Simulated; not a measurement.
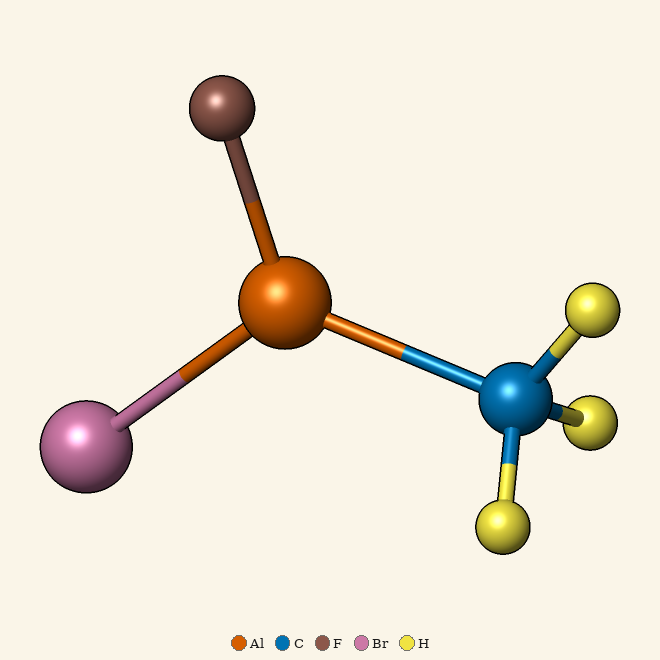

Sticks follow a distance rule. Harmonic vibrations computed with RKS PBE0-D4/def2-TZVP at a stationary point of the same level.

### How many imaginary frequencies does it have?

A minimum: no imaginary frequency, and the lowest mode lies at 33 cm⁻¹.

### How many vibrational modes are there, and where do they lie?

15 modes: 33, 139, 189, 205, 383, 652, 672, 716, 869, 1224, 1439, 1440, 3050, 3128, 3148 cm⁻¹.

The PBE0-D4/def2-TZVP vibrational analysis behind this (7 atoms in its input) took 42 s of wall time on 8 threads of Arm Neoverse V1. The host was shared, and the program was a development build.
